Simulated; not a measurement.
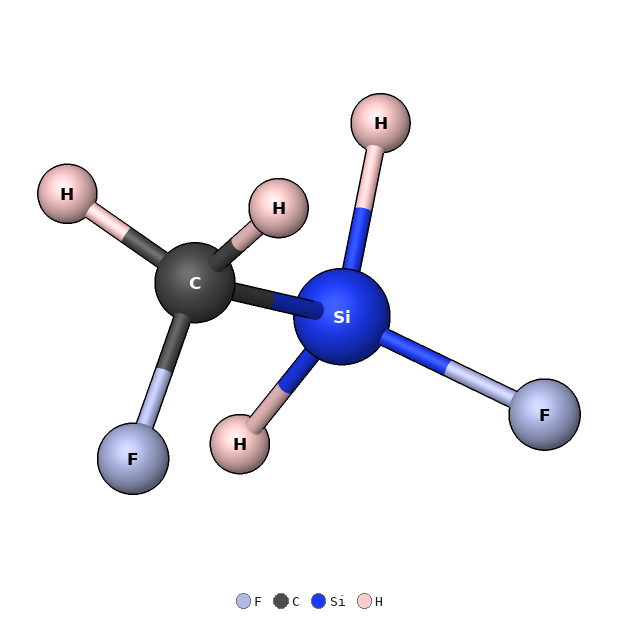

Harmonic vibrations computed with RKS PBE0-D4/def2-TZVP at a stationary point of the same level.

**Is this a minimum or a saddle point?**

A minimum: no imaginary frequency, and the lowest mode lies at 90 cm⁻¹.

**List the wavenumbers.**

18 modes: 90, 184, 286, 568, 660, 733, 790, 870, 936, 957, 1076, 1249, 1321, 1453, 2235, 2258, 3031, 3084 cm⁻¹.

Run time: the PBE0-D4/def2-TZVP vibrational analysis behind this (8 atoms in its input) took 1.7 min of wall time on 2 threads of Arm Neoverse V1. The host was shared, and the program was a development build.
